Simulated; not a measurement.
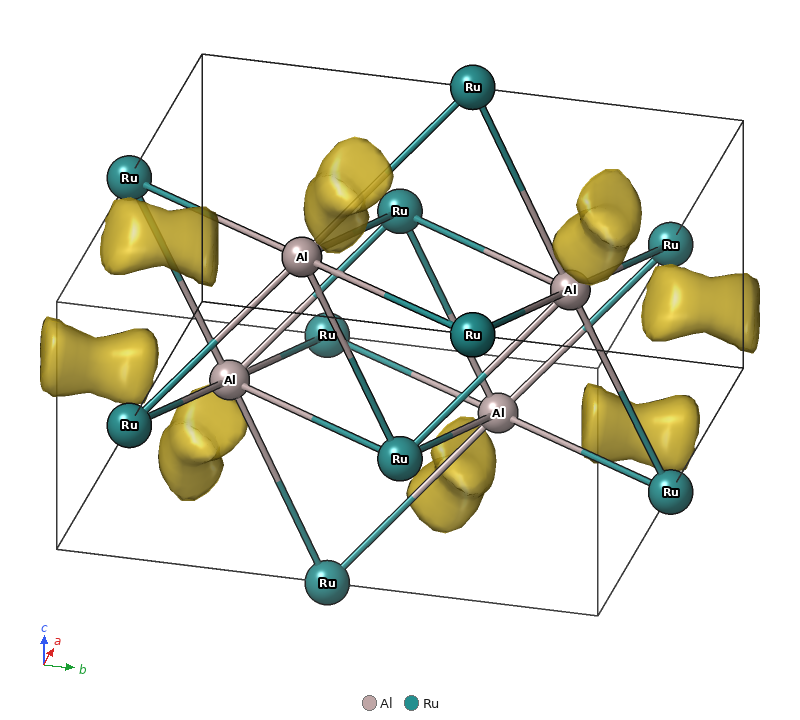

*Al₄Ru₃. Isosurface of the electron localisation function at 0.65 (yellow), seen at an oblique angle. Core shells and regions of very low density are left out. Sticks mark near contacts.*

Space group P4/mmm; a generated structure, not necessarily the stable one; computed without spin polarisation.

Theory: DFT PBE, scalar-relativistic, plane waves, PAW.

In a PAW calculation such maps are meaningful between the atoms, not at the nuclei.

**What do the ELF domains correspond to?**

The ELF exceeds this value in four pockets between the atoms, centred on no nucleus (multi-centre or interstitial), counted in one cell of 7 atoms. Regions shared between cells count once.

Values along some short contacts:
Al–Ru (2.57 Å): the ELF is about 0.40 at the midpoint.

**Which way does charge flow, and how much by Bader's partition?**

Electrons move from Al towards Ru. Bader charges: Al +1.71 and Ru −2.39 to −2.06 e.

The PBE single point behind this (7 atoms in its input) needed 2.5 min of wall time on one thread of AMD EPYC 7R43 (Zen 3), with a peak memory of 0.65 GiB. The host was shared, so the time is rough. The program was a development build.
